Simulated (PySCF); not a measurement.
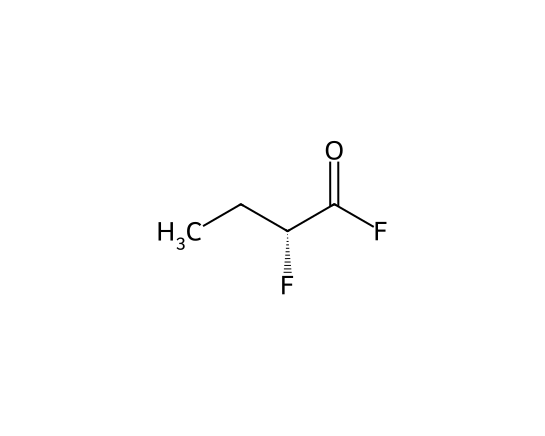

(Drawn from a calculation with PySCF.)

Skeletal drawing of a molecule.

> Give its SMILES.

CC[C@@H](F)C(=O)F

> What is the molecular formula?

C4H6F2O.

> An optimisation with GFN2-xTB gave a structure of which point group?

C1.

Timing: the TDDFT PBE0/def2-SVPD run behind this (13 atoms in its input) took 47 s on one thread (processor not recorded).
